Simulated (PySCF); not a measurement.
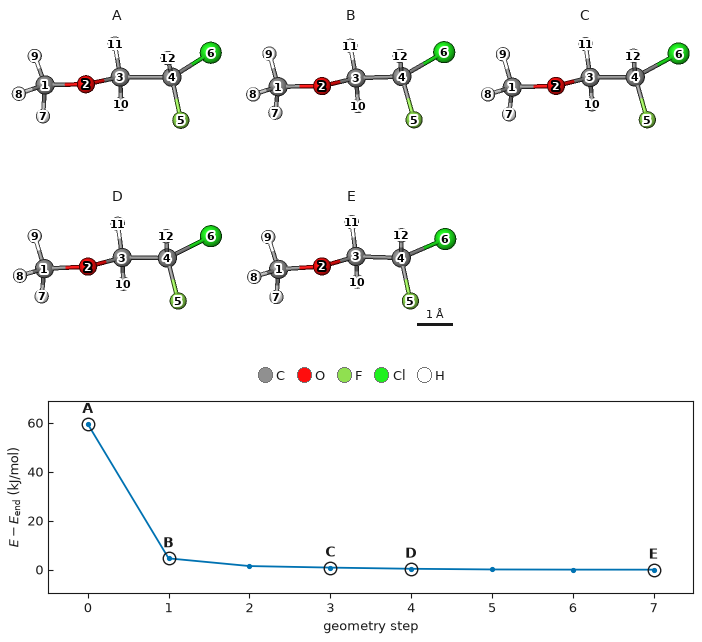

Frames of a relaxation of C3H6ClFO, marked on the history of the run. The picture is a ball-and-stick view, seen from a free direction.

The start comes from MMFF94s. Its atoms were then displaced at random by about 0.03 Å.

Method: PBE0-D3(BJ)/def2-SVP geometry optimisation, gas phase (PySCF 2.14.0, density-fitted response routines). 

> Describe the path.

The largest moves after the best rigid fit, 0.17 Å, are those of F5 and Cl6. By element the largest moves are F 0.17 Å, Cl 0.17 Å, C 0.14 Å, H 0.13 Å, O 0.09 Å. Near-neighbour distances that change, for instance: C3–C4 1.655 → 1.509 Å, C4–Cl6 1.696 → 1.783 Å, C1–H7 1.151 → 1.108 Å, C1–O2 1.357 → 1.395 Å. Among the angles between lasting bonds that change: O2–C1–H9 119.6° → 112.0°, C3–C4–H12 104.1° → 111.5°, H7–C1–H8 101.7° → 108.6°. After 7 geometry steps the energy has fallen by 59.5 kJ/mol. From step 0 to 1: H9 moves most (0.16 Å), energy −54.9 kJ/mol. From step 1 to 3: H11 moves most (0.07 Å), energy −3.77 kJ/mol. From step 3 to 4: Cl and H atoms move most (0.05 Å), energy −0.48 kJ/mol. From step 4 to 7: Cl6 moves most (0.09 Å), energy −0.37 kJ/mol.

```
step  E − E(0), kJ/mol
   0              0.00
   1            -54.90
   2            -58.05
   3            -58.67
   4            -59.16
   5            -59.44
   6            -59.50
   7            -59.52
```

Timing: the PBE0-D3(BJ)/def2-SVP geometry optimisation behind this (12 atoms in its input) needed 39 s (wall time) on one thread of Arm Neoverse V2, with a peak memory of 0.49 GiB. The host was shared, so the time is rough.
